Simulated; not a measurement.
## Electronic structure of BH$_{5}$OSi (SMILES OB[SiH3]) in real space

Input file:

```
crystal:
  periodic: [false, false, false]
  atoms:
    - { symbol: O, position_ang: [-1.578, 0.8036, -0.5911] }
    - { symbol: B, position_ang: [-0.178, 0.7458, -0.4923] }
    - { symbol: Si, position_ang: [0.84757, 2.00943, -1.50656] }
    - { symbol: H, position_ang: [-1.7869, 0.2617, -1.3608] }
    - { symbol: H, position_ang: [0.36285, -0.04274, 0.21701] }
    - { symbol: H, position_ang: [0.6087, 1.80959, -2.94796] }
    - { symbol: H, position_ang: [2.33718, 1.77458, -1.25254] }
    - { symbol: H, position_ang: [0.55769, 3.35726, -1.10655] }
basis:
  gaussian: { orbitals: cc-pVDZ }
hamiltonian:
  xc: pbe0
  dispersion: d4
relax:
  f_tol: 0.015
  max_steps: 40
output:
  orbitals: {}
```

Run with:

```sh
dft run input.yaml --threads 1 --pin off --max-ram 2048MiB --backend cpu --events-out ev --progress --plain --runs-dir out
```

The fields are those of the relaxed geometry.

All numbers below come from RKS PBE0-D4/cc-pVDZ.

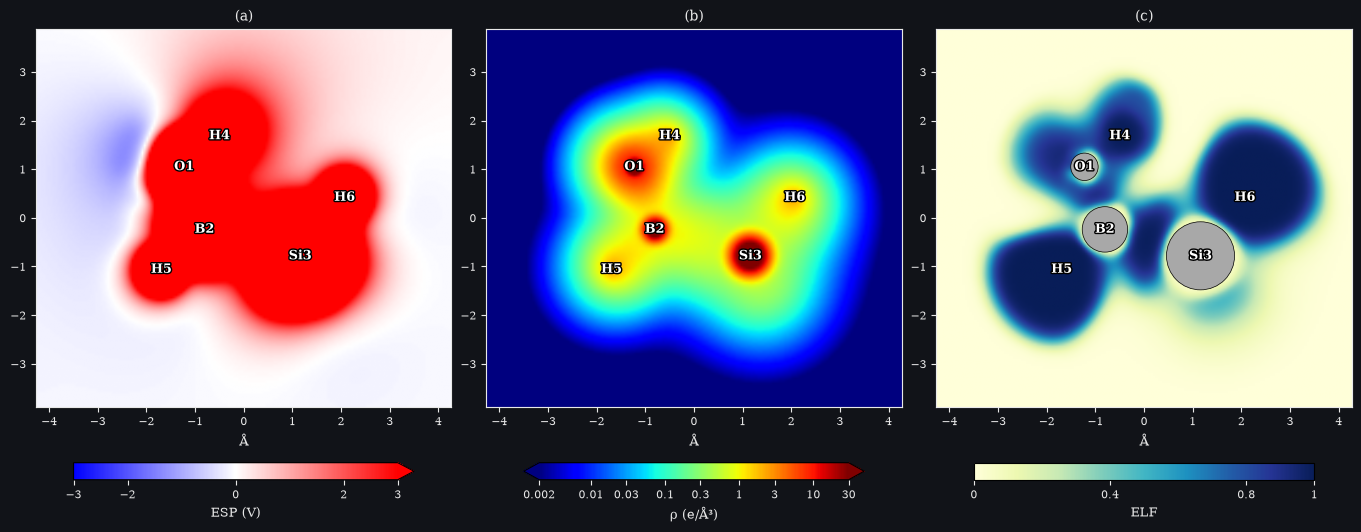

Figure 1. (a) molecular electrostatic potential; (b) total electron density; (c) ELF on the plane of atoms O1, B2 and H5. Grey discs cover the atomic cores in the ELF map.

Interpret the plot.

Atoms in the plane: O, B, Si and H.
B–O (1.35 Å): ρ at the midpoint is about 2.1 e/Å³; the ELF peaks at about 0.90 between the atoms, as expected for a polar covalent bond.
Si–B (2.04 Å): the density is about 0.77 e/Å³ at the midpoint; the ELF peaks at about 1 between the atoms; a covalent bond.
O–H (0.97 Å): ρ at the midpoint is about 3.7 e/Å³; the ELF climbs to about 1 towards the hydrogen, as it does in any bond to H (an ordinary covalent bond to hydrogen).
B–H (1.21 Å): the density is about 1.2 e/Å³ at the midpoint; the ELF climbs to about 1 towards the hydrogen; a covalent bond by its length.
Si–H (1.51 Å): the density is about 0.72 e/Å³ at the midpoint; the ELF climbs to about 1 towards the hydrogen.
The ELF also peaks beside O1, away from the bonds: lone-pair regions.
In this plane, outside the dense part of the molecule, the potential is most negative (−1.3 V) near O1.

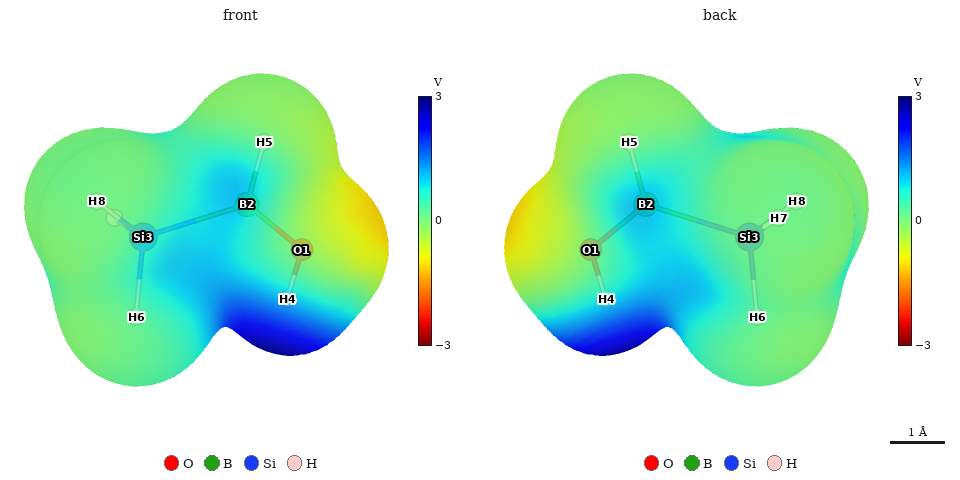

Figure 2. The molecular electrostatic potential painted on the density surface at 0.002 e/bohr³, seen from the front and from behind; the colour scale runs from red (negative) to blue (positive).

Which sites attract a positive test charge, and which a negative one?

A positive charge is drawn to the negative regions and a negative charge to the positive ones. The most negative region (about −1.1 V) lies over O1, the most positive (about +2.8 V) over H4. O1 is a likely acceptor of a hydrogen bond.

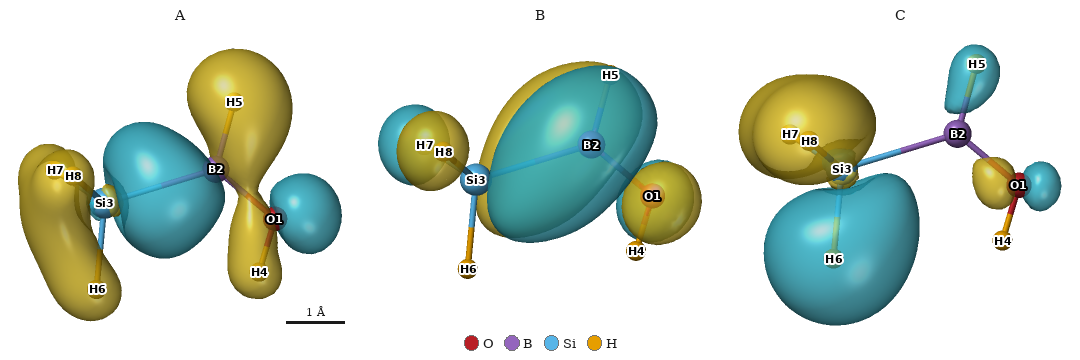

Figure 3. Three frontier orbitals at ±0.1 Å⁻³ᐟ² (yellow and cyan are the two phases), in no order.

Which picture is the HOMO−1, the HOMO and the LUMO?

C is the HOMO−1 (−9.57 eV). By Hirshfeld shares it lies mainly on Si3 (about 40 %), H6 (about 35 %), H7 (about 10 %) and H8 (about 10 %). A is the HOMO (−7.79 eV). It lies mainly on Si3 (about 30 %), B2 (about 30 %), O1 (about 15 %) and H5 (about 15 %). B is the LUMO (−0.97 eV). Its weight (Hirshfeld) is mainly on B2 (about 50 %), Si3 (about 20 %) and O1 (about 15 %).

What is the HOMO–LUMO gap?

6.82 eV between the orbital energies.

Run time: the PBE0-D4/cc-pVDZ relaxation behind this (8 atoms in its input) took 40 s of wall time on one thread of Intel Xeon Platinum 8375C (Ice Lake), with a peak memory of 0.15 GiB. The host was shared, and the program was a development build.
